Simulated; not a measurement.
Molecular dynamics of GaNH6SO (part 1 of 3)

System: GaNH6SO.
Method: RKS PBE-D4/def2-SVP.

It belongs to a series of runs on one base structure; here: dynamics from the highest image of the converged band. Figures and captions count atoms from 1; the log counts them from 0 in places.

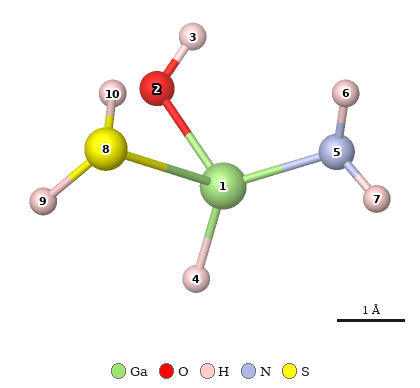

The starting structure (ball-and-stick view, seen at a tilt; atoms are numbered from 1 in the order of the input). Sticks mark near contacts. Bond lengths as drawn: Ga–H 1.56 Å, Ga–N 1.85 Å, Ga–O 1.91 Å, Ga–S 2.66 Å, H–N 1.02 Å, H–O 0.98 Å and H–S 1.36 to 1.48 Å.

Input
```yaml
crystal:
  periodic: [false, false, false]
  atoms:
    - { symbol: Ga, position_ang: [-0.017212, 0.244118, 0.054734] }
    - { symbol: O, position_ang: [-0.169565, -0.206386, 1.901597] }
    - { symbol: H, position_ang: [-0.937184, -0.770167, 2.116168] }
    - { symbol: H, position_ang: [1.429891, 0.183946, -0.534496] }
    - { symbol: "N", position_ang: [-1.562493, -0.182242, -0.861475] }
    - { symbol: H, position_ang: [-2.466232, 0.045106, -0.435918] }
    - { symbol: H, position_ang: [-1.599081, 0.066752, -1.854655] }
    - { symbol: S, position_ang: [-0.176822, 2.582279, 1.309611] }
    - { symbol: H, position_ang: [1.167686, 2.619216, 1.525508] }
    - { symbol: H, position_ang: [-0.308288, 1.312278, 2.053329] }
basis:
  gaussian: { orbitals: def2-SVP }
hamiltonian:
  xc: pbe
  dispersion: d4
md:
  timestep: 0.5
  n_steps: 200
  ensemble: nve
  temperature: 100.0
  initial_velocities: maxwell_boltzmann
  seed: 3298
```

Command:
```bash
dft run input.yaml --threads 4 --pin off --max-ram 5120MiB --backend cpu --events-out ev --progress --plain --runs-dir out
```

Log
```
Engine: dft, aarch64-unknown-linux-gnu
Functional definition: PBE
  parameter kappa = 0.804
  parameter beta = 0.06672455060314922
  exchange = pbe_x(kappa = kappa, mu = beta*pi^2/3)
  correlation = pbe_c(beta = beta)
1223 factors; their error is unknown
mean field evaluation 1: about -66805.5351 eV, gradient 8.8e1 eV
mean field evaluation 2: about -66698.2201 eV, gradient 2.1e2 eV
mean field evaluation 4: about -66818.4811 eV, gradient 2.5e1 eV
mean field evaluation 8: about -66819.8273 eV, gradient 2.1e-1 eV
mean field evaluation 16: about -66819.7693 eV, gradient 2.4e-4 eV
mean field -66819.76929580 eV, -2455.5812295543 hartree, gradient 5.0e-5 eV, S^2 0.000000; 0 other end points of the search recorded, 0 dependent functions left out
the calculation of the forces begins
reference -66819.76933567 eV, -2455.5812310195 hartree; 34, 34 occupied and 74, 74 virtual orbitals, 1223 factors
md step     0: t =     0.00 fs  T =   100.0 K  F+E_penalty+E_count = -66819.98396754 eV  E_kin = 0.103408 eV  conserved = -66819.88055954 eV  (28 SCF iters)
these checks for a lower state are left out or cut short: starts, cluster_reference, orbital_swaps, neighbouring_geometries, increment
1223 factors; their error is unknown
mean field -66819.76854793 eV, -2455.5812020704 hartree, gradient 1.7e-5 eV, S^2 0.000000; 0 other end points of the search recorded, 0 dependent functions left out
the calculation of the forces begins
reference -66819.76858779 eV, -2455.5812035356 hartree; 34, 34 occupied and 74, 74 virtual orbitals, 1223 factors
md step     1: t =     0.50 fs  T =    99.2 K  F+E_penalty+E_count = -66819.98309389 eV  E_kin = 0.102542 eV  conserved = -66819.88055168 eV  (31 SCF iters)
[... from here on the SCF iterations and repeated set-up lines of each step are left out, up to the last step ...]
md step     2: t =     1.00 fs  T =    96.8 K  F+E_penalty+E_count = -66819.98060250 eV  E_kin = 0.100075 eV  conserved = -66819.88052761 eV  (31 SCF iters)
md step     3: t =     1.50 fs  T =    93.2 K  F+E_penalty+E_count = -66819.97687608 eV  E_kin = 0.096382 eV  conserved = -66819.88049438 eV  (30 SCF iters)
md step     4: t =     2.00 fs  T =    88.9 K  F+E_penalty+E_count = -66819.97244129 eV  E_kin = 0.091980 eV  conserved = -66819.88046093 eV  (30 SCF iters)
md step     5: t =     2.50 fs  T =    84.5 K  F+E_penalty+E_count = -66819.96783126 eV  E_kin = 0.087397 eV  conserved = -66819.88043458 eV  (30 SCF iters)
md step     6: t =     3.00 fs  T =    80.3 K  F+E_penalty+E_count = -66819.96346701 eV  E_kin = 0.083047 eV  conserved = -66819.88041954 eV  (30 SCF iters)
md step     7: t =     3.50 fs  T =    76.6 K  F+E_penalty+E_count = -66819.95959032 eV  E_kin = 0.079174 eV  conserved = -66819.88041594 eV  (30 SCF iters)
md step     8: t =     4.00 fs  T =    73.3 K  F+E_penalty+E_count = -66819.95626135 eV  E_kin = 0.075841 eV  conserved = -66819.88042020 eV  (30 SCF iters)
md step     9: t =     4.50 fs  T =    70.6 K  F+E_penalty+E_count = -66819.95341154 eV  E_kin = 0.072984 eV  conserved = -66819.88042752 eV  (30 SCF iters)
md step    10: t =     5.00 fs  T =    68.2 K  F+E_penalty+E_count = -66819.95092161 eV  E_kin = 0.070488 eV  conserved = -66819.88043327 eV  (30 SCF iters)
md step    11: t =     5.50 fs  T =    66.0 K  F+E_penalty+E_count = -66819.94869328 eV  E_kin = 0.068258 eV  conserved = -66819.88043526 eV  (30 SCF iters)
md step    12: t =     6.00 fs  T =    64.1 K  F+E_penalty+E_count = -66819.94668485 eV  E_kin = 0.066250 eV  conserved = -66819.88043438 eV  (30 SCF iters)
md step    13: t =     6.50 fs  T =    62.3 K  F+E_penalty+E_count = -66819.94489879 eV  E_kin = 0.064465 eV  conserved = -66819.88043405 eV  (30 SCF iters)
md step    14: t =     7.00 fs  T =    60.8 K  F+E_penalty+E_count = -66819.94333039 eV  E_kin = 0.062892 eV  conserved = -66819.88043839 eV  (30 SCF iters)
md step    15: t =     7.50 fs  T =    59.4 K  F+E_penalty+E_count = -66819.94190586 eV  E_kin = 0.061456 eV  conserved = -66819.88044981 eV  (30 SCF iters)
md step    16: t =     8.00 fs  T =    58.0 K  F+E_penalty+E_count = -66819.94044639 eV  E_kin = 0.059979 eV  conserved = -66819.88046724 eV  (31 SCF iters)
md step    17: t =     8.50 fs  T =    56.3 K  F+E_penalty+E_count = -66819.93868543 eV  E_kin = 0.058199 eV  conserved = -66819.88048601 eV  (31 SCF iters)
md step    18: t =     9.00 fs  T =    54.0 K  F+E_penalty+E_count = -66819.93634164 eV  E_kin = 0.055842 eV  conserved = -66819.88049925 eV  (29 SCF iters)
md step    19: t =     9.50 fs  T =    51.0 K  F+E_penalty+E_count = -66819.93322302 eV  E_kin = 0.052722 eV  conserved = -66819.88050108 eV  (31 SCF iters)
md step    20: t =    10.00 fs  T =    47.2 K  F+E_penalty+E_count = -66819.92931889 eV  E_kin = 0.048830 eV  conserved = -66819.88048876 eV  (31 SCF iters)
md step    21: t =    10.50 fs  T =    42.9 K  F+E_penalty+E_count = -66819.92484114 eV  E_kin = 0.044378 eV  conserved = -66819.88046352 eV  (31 SCF iters)
md step    22: t =    11.00 fs  T =    38.5 K  F+E_penalty+E_count = -66819.92019827 eV  E_kin = 0.039767 eV  conserved = -66819.88043128 eV  (31 SCF iters)
md step    23: t =    11.50 fs  T =    34.3 K  F+E_penalty+E_count = -66819.91590659 eV  E_kin = 0.035507 eV  conserved = -66819.88039954 eV  (31 SCF iters)
md step    24: t =    12.00 fs  T =    31.0 K  F+E_penalty+E_count = -66819.91247241 eV  E_kin = 0.032097 eV  conserved = -66819.88037542 eV  (31 SCF iters)
md step    25: t =    12.50 fs  T =    28.9 K  F+E_penalty+E_count = -66819.91027974 eV  E_kin = 0.029916 eV  conserved = -66819.88036374 eV  (30 SCF iters)
md step    26: t =    13.00 fs  T =    28.2 K  F+E_penalty+E_count = -66819.90951455 eV  E_kin = 0.029149 eV  conserved = -66819.88036601 eV  (30 SCF iters)
md step    27: t =    13.50 fs  T =    28.8 K  F+E_penalty+E_count = -66819.91014169 eV  E_kin = 0.029761 eV  conserved = -66819.88038038 eV  (30 SCF iters)
md step    28: t =    14.00 fs  T =    30.5 K  F+E_penalty+E_count = -66819.91193453 eV  E_kin = 0.031532 eV  conserved = -66819.88040215 eV  (30 SCF iters)
md step    29: t =    14.50 fs  T =    33.0 K  F+E_penalty+E_count = -66819.91454563 eV  E_kin = 0.034119 eV  conserved = -66819.88042636 eV  (30 SCF iters)
md step    30: t =    15.00 fs  T =    35.9 K  F+E_penalty+E_count = -66819.91759125 eV  E_kin = 0.037143 eV  conserved = -66819.88044789 eV  (30 SCF iters)
md step    31: t =    15.50 fs  T =    38.9 K  F+E_penalty+E_count = -66819.92072841 eV  E_kin = 0.040265 eV  conserved = -66819.88046362 eV  (30 SCF iters)
md step    32: t =    16.00 fs  T =    41.8 K  F+E_penalty+E_count = -66819.92370011 eV  E_kin = 0.043227 eV  conserved = -66819.88047342 eV  (31 SCF iters)
md step    33: t =    16.50 fs  T =    44.3 K  F+E_penalty+E_count = -66819.92633934 eV  E_kin = 0.045860 eV  conserved = -66819.88047885 eV  (31 SCF iters)
md step    34: t =    17.00 fs  T =    46.5 K  F+E_penalty+E_count = -66819.92854330 eV  E_kin = 0.048060 eV  conserved = -66819.88048301 eV  (31 SCF iters)
md step    35: t =    17.50 fs  T =    48.1 K  F+E_penalty+E_count = -66819.93023520 eV  E_kin = 0.049748 eV  conserved = -66819.88048672 eV  (30 SCF iters)
md step    36: t =    18.00 fs  T =    49.2 K  F+E_penalty+E_count = -66819.93134649 eV  E_kin = 0.050857 eV  conserved = -66819.88048960 eV  (30 SCF iters)
md step    37: t =    18.50 fs  T =    49.6 K  F+E_penalty+E_count = -66819.93182605 eV  E_kin = 0.051337 eV  conserved = -66819.88048932 eV  (30 SCF iters)
md step    38: t =    19.00 fs  T =    49.5 K  F+E_penalty+E_count = -66819.93167601 eV  E_kin = 0.051193 eV  conserved = -66819.88048336 eV  (29 SCF iters)
md step    39: t =    19.50 fs  T =    48.9 K  F+E_penalty+E_count = -66819.93099062 eV  E_kin = 0.050520 eV  conserved = -66819.88047048 eV  (30 SCF iters)
md step    40: t =    20.00 fs  T =    47.9 K  F+E_penalty+E_count = -66819.92997457 eV  E_kin = 0.049523 eV  conserved = -66819.88045182 eV  (30 SCF iters)
md step    41: t =    20.50 fs  T =    46.9 K  F+E_penalty+E_count = -66819.92892539 eV  E_kin = 0.048495 eV  conserved = -66819.88043053 eV  (30 SCF iters)
md step    42: t =    21.00 fs  T =    46.2 K  F+E_penalty+E_count = -66819.92818284 eV  E_kin = 0.047772 eV  conserved = -66819.88041100 eV  (30 SCF iters)
md step    43: t =    21.50 fs  T =    46.1 K  F+E_penalty+E_count = -66819.92805903 eV  E_kin = 0.047661 eV  conserved = -66819.88039755 eV  (30 SCF iters)
md step    44: t =    22.00 fs  T =    46.8 K  F+E_penalty+E_count = -66819.92876959 eV  E_kin = 0.048376 eV  conserved = -66819.88039329 eV  (30 SCF iters)
md step    45: t =    22.50 fs  T =    48.3 K  F+E_penalty+E_count = -66819.93038347 eV  E_kin = 0.049984 eV  conserved = -66819.88039968 eV  (30 SCF iters)
md step    46: t =    23.00 fs  T =    50.7 K  F+E_penalty+E_count = -66819.93280201 eV  E_kin = 0.052387 eV  conserved = -66819.88041541 eV  (30 SCF iters)
md step    47: t =    23.50 fs  T =    53.5 K  F+E_penalty+E_count = -66819.93577495 eV  E_kin = 0.055337 eV  conserved = -66819.88043760 eV  (29 SCF iters)
md step    48: t =    24.00 fs  T =    56.6 K  F+E_penalty+E_count = -66819.93894796 eV  E_kin = 0.058486 eV  conserved = -66819.88046196 eV  (29 SCF iters)
md step    49: t =    24.50 fs  T =    59.4 K  F+E_penalty+E_count = -66819.94193323 eV  E_kin = 0.061450 eV  conserved = -66819.88048364 eV  (29 SCF iters)
md step    50: t =    25.00 fs  T =    61.8 K  F+E_penalty+E_count = -66819.94438631 eV  E_kin = 0.063887 eV  conserved = -66819.88049902 eV  (30 SCF iters)
md step    51: t =    25.50 fs  T =    63.4 K  F+E_penalty+E_count = -66819.94606616 eV  E_kin = 0.065560 eV  conserved = -66819.88050567 eV  (30 SCF iters)
md step    52: t =    26.00 fs  T =    64.2 K  F+E_penalty+E_count = -66819.94686633 eV  E_kin = 0.066362 eV  conserved = -66819.88050445 eV  (30 SCF iters)
md step    53: t =    26.50 fs  T =    64.1 K  F+E_penalty+E_count = -66819.94680581 eV  E_kin = 0.066308 eV  conserved = -66819.88049736 eV  (30 SCF iters)
md step    54: t =    27.00 fs  T =    63.3 K  F+E_penalty+E_count = -66819.94599567 eV  E_kin = 0.065508 eV  conserved = -66819.88048776 eV  (30 SCF iters)
md step    55: t =    27.50 fs  T =    62.0 K  F+E_penalty+E_count = -66819.94459474 eV  E_kin = 0.064118 eV  conserved = -66819.88047716 eV  (30 SCF iters)
md step    56: t =    28.00 fs  T =    60.3 K  F+E_penalty+E_count = -66819.94278090 eV  E_kin = 0.062315 eV  conserved = -66819.88046609 eV  (30 SCF iters)
md step    57: t =    28.50 fs  T =    58.3 K  F+E_penalty+E_count = -66819.94074147 eV  E_kin = 0.060287 eV  conserved = -66819.88045415 eV  (30 SCF iters)
md step    58: t =    29.00 fs  T =    56.3 K  F+E_penalty+E_count = -66819.93867890 eV  E_kin = 0.058238 eV  conserved = -66819.88044075 eV  (29 SCF iters)
md step    59: t =    29.50 fs  T =    54.5 K  F+E_penalty+E_count = -66819.93681685 eV  E_kin = 0.056390 eV  conserved = -66819.88042650 eV  (30 SCF iters)
md step    60: t =    30.00 fs  T =    53.2 K  F+E_penalty+E_count = -66819.93539060 eV  E_kin = 0.054977 eV  conserved = -66819.88041326 eV  (30 SCF iters)
md step    61: t =    30.50 fs  T =    52.4 K  F+E_penalty+E_count = -66819.93461700 eV  E_kin = 0.054213 eV  conserved = -66819.88040399 eV  (29 SCF iters)
md step    62: t =    31.00 fs  T =    52.5 K  F+E_penalty+E_count = -66819.93464815 eV  E_kin = 0.054246 eV  conserved = -66819.88040179 eV  (29 SCF iters)
md step    63: t =    31.50 fs  T =    53.3 K  F+E_penalty+E_count = -66819.93552290 eV  E_kin = 0.055114 eV  conserved = -66819.88040869 eV  (30 SCF iters)
md step    64: t =    32.00 fs  T =    54.8 K  F+E_penalty+E_count = -66819.93713362 eV  E_kin = 0.056709 eV  conserved = -66819.88042482 eV  (29 SCF iters)
md step    65: t =    32.50 fs  T =    56.8 K  F+E_penalty+E_count = -66819.93922279 eV  E_kin = 0.058775 eV  conserved = -66819.88044796 eV  (30 SCF iters)
md step    66: t =    33.00 fs  T =    58.9 K  F+E_penalty+E_count = -66819.94141788 eV  E_kin = 0.060944 eV  conserved = -66819.88047365 eV  (30 SCF iters)
md step    67: t =    33.50 fs  T =    60.7 K  F+E_penalty+E_count = -66819.94330208 eV  E_kin = 0.062806 eV  conserved = -66819.88049600 eV  (30 SCF iters)
md step    68: t =    34.00 fs  T =    61.9 K  F+E_penalty+E_count = -66819.94450727 eV  E_kin = 0.063998 eV  conserved = -66819.88050928 eV  (30 SCF iters)
md step    69: t =    34.50 fs  T =    62.2 K  F+E_penalty+E_count = -66819.94480487 eV  E_kin = 0.064295 eV  conserved = -66819.88051001 eV  (30 SCF iters)
md step    70: t =    35.00 fs  T =    61.6 K  F+E_penalty+E_count = -66819.94416460 eV  E_kin = 0.063667 eV  conserved = -66819.88049763 eV  (30 SCF iters)
md step    71: t =    35.50 fs  T =    60.2 K  F+E_penalty+E_count = -66819.94276094 eV  E_kin = 0.062285 eV  conserved = -66819.88047589 eV  (30 SCF iters)
md step    72: t =    36.00 fs  T =    58.5 K  F+E_penalty+E_count = -66819.94091719 eV  E_kin = 0.060466 eV  conserved = -66819.88045125 eV  (30 SCF iters)
md step    73: t =    36.50 fs  T =    56.6 K  F+E_penalty+E_count = -66819.93900611 eV  E_kin = 0.058575 eV  conserved = -66819.88043074 eV  (30 SCF iters)
md step    74: t =    37.00 fs  T =    55.0 K  F+E_penalty+E_count = -66819.93734196 eV  E_kin = 0.056923 eV  conserved = -66819.88041925 eV  (30 SCF iters)
md step    75: t =    37.50 fs  T =    53.9 K  F+E_penalty+E_count = -66819.93610522 eV  E_kin = 0.055688 eV  conserved = -66819.88041752 eV  (30 SCF iters)
md step    76: t =    38.00 fs  T =    53.1 K  F+E_penalty+E_count = -66819.93532777 eV  E_kin = 0.054905 eV  conserved = -66819.88042267 eV  (30 SCF iters)
md step    77: t =    38.50 fs  T =    52.7 K  F+E_penalty+E_count = -66819.93493713 eV  E_kin = 0.054508 eV  conserved = -66819.88042960 eV  (30 SCF iters)
md step    78: t =    39.00 fs  T =    52.6 K  F+E_penalty+E_count = -66819.93483375 eV  E_kin = 0.054400 eV  conserved = -66819.88043366 eV  (29 SCF iters)
md step    79: t =    39.50 fs  T =    52.7 K  F+E_penalty+E_count = -66819.93496147 eV  E_kin = 0.054528 eV  conserved = -66819.88043297 eV  (30 SCF iters)
md step    80: t =    40.00 fs  T =    53.1 K  F+E_penalty+E_count = -66819.93533684 eV  E_kin = 0.054908 eV  conserved = -66819.88042891 eV  (30 SCF iters)
md step    81: t =    40.50 fs  T =    53.8 K  F+E_penalty+E_count = -66819.93602593 eV  E_kin = 0.055600 eV  conserved = -66819.88042571 eV  (30 SCF iters)
md step    82: t =    41.00 fs  T =    54.8 K  F+E_penalty+E_count = -66819.93707955 eV  E_kin = 0.056651 eV  conserved = -66819.88042872 eV  (30 SCF iters)
md step    83: t =    41.50 fs  T =    56.1 K  F+E_penalty+E_count = -66819.93845545 eV  E_kin = 0.058015 eV  conserved = -66819.88044035 eV  (30 SCF iters)
md step    84: t =    42.00 fs  T =    57.5 K  F+E_penalty+E_count = -66819.93996976 eV  E_kin = 0.059509 eV  conserved = -66819.88046104 eV  (30 SCF iters)
md step    85: t =    42.50 fs  T =    58.8 K  F+E_penalty+E_count = -66819.94129661 eV  E_kin = 0.060810 eV  conserved = -66819.88048675 eV  (30 SCF iters)
md step    86: t =    43.00 fs  T =    59.5 K  F+E_penalty+E_count = -66819.94203248 eV  E_kin = 0.061522 eV  conserved = -66819.88051037 eV  (30 SCF iters)
md step    87: t =    43.50 fs  T =    59.3 K  F+E_penalty+E_count = -66819.94180860 eV  E_kin = 0.061285 eV  conserved = -66819.88052366 eV  (30 SCF iters)
md step    88: t =    44.00 fs  T =    57.9 K  F+E_penalty+E_count = -66819.94041809 eV  E_kin = 0.059897 eV  conserved = -66819.88052076 eV  (31 SCF iters)
md step    89: t =    44.50 fs  T =    55.5 K  F+E_penalty+E_count = -66819.93790973 eV  E_kin = 0.057410 eV  conserved = -66819.88050013 eV  (31 SCF iters)
md step    90: t =    45.00 fs  T =    52.4 K  F+E_penalty+E_count = -66819.93460978 eV  E_kin = 0.054144 eV  conserved = -66819.88046605 eV  (31 SCF iters)
md step    91: t =    45.50 fs  T =    49.0 K  F+E_penalty+E_count = -66819.93105335 eV  E_kin = 0.050626 eV  conserved = -66819.88042765 eV  (31 SCF iters)
md step    92: t =    46.00 fs  T =    45.9 K  F+E_penalty+E_count = -66819.92784275 eV  E_kin = 0.047447 eV  conserved = -66819.88039551 eV  (31 SCF iters)
md step    93: t =    46.50 fs  T =    43.6 K  F+E_penalty+E_count = -66819.92548267 eV  E_kin = 0.045105 eV  conserved = -66819.88037787 eV  (31 SCF iters)
md step    94: t =    47.00 fs  T =    42.4 K  F+E_penalty+E_count = -66819.92425271 eV  E_kin = 0.043875 eV  conserved = -66819.88037762 eV  (31 SCF iters)
md step    95: t =    47.50 fs  T =    42.3 K  F+E_penalty+E_count = -66819.92416215 eV  E_kin = 0.043770 eV  conserved = -66819.88039180 eV  (30 SCF iters)
md step    96: t =    48.00 fs  T =    43.1 K  F+E_penalty+E_count = -66819.92499531 eV  E_kin = 0.044582 eV  conserved = -66819.88041370 eV  (30 SCF iters)
md step    97: t =    48.50 fs  T =    44.5 K  F+E_penalty+E_count = -66819.92641642 eV  E_kin = 0.045981 eV  conserved = -66819.88043558 eV  (30 SCF iters)
md step    98: t =    49.00 fs  T =    46.1 K  F+E_penalty+E_count = -66819.92808615 eV  E_kin = 0.047634 eV  conserved = -66819.88045237 eV  (28 SCF iters)
md step    99: t =    49.50 fs  T =    47.7 K  F+E_penalty+E_count = -66819.92974139 eV  E_kin = 0.049279 eV  conserved = -66819.88046261 eV  (30 SCF iters)
md step   100: t =    50.00 fs  T =    49.1 K  F+E_penalty+E_count = -66819.93121848 eV  E_kin = 0.050750 eV  conserved = -66819.88046819 eV  (30 SCF iters)
md step   101: t =    50.50 fs  T =    50.2 K  F+E_penalty+E_count = -66819.93242524 eV  E_kin = 0.051953 eV  conserved = -66819.88047234 eV  (30 SCF iters)
md step   102: t =    51.00 fs  T =    51.1 K  F+E_penalty+E_count = -66819.93328937 eV  E_kin = 0.052812 eV  conserved = -66819.88047782 eV  (30 SCF iters)
md step   103: t =    51.50 fs  T =    51.5 K  F+E_penalty+E_count = -66819.93371603 eV  E_kin = 0.053231 eV  conserved = -66819.88048546 eV  (30 SCF iters)
md step   104: t =    52.00 fs  T =    51.3 K  F+E_penalty+E_count = -66819.93357949 eV  E_kin = 0.053087 eV  conserved = -66819.88049266 eV  (31 SCF iters)
md step   105: t =    52.50 fs  T =    50.5 K  F+E_penalty+E_count = -66819.93276053 eV  E_kin = 0.052265 eV  conserved = -66819.88049531 eV  (31 SCF iters)
md step   106: t =    53.00 fs  T =    49.1 K  F+E_penalty+E_count = -66819.93121315 eV  E_kin = 0.050724 eV  conserved = -66819.88048897 eV  (32 SCF iters)
md step   107: t =    53.50 fs  T =    47.0 K  F+E_penalty+E_count = -66819.92903366 eV  E_kin = 0.048562 eV  conserved = -66819.88047161 eV  (31 SCF iters)
```

Run time: the PBE-D4/def2-SVP dynamics run behind this (10 atoms in its input) took 3.9 min on 4 threads of Arm Neoverse V1, with a peak memory of 0.17 GiB. The host was shared with other jobs. The program was a development build.
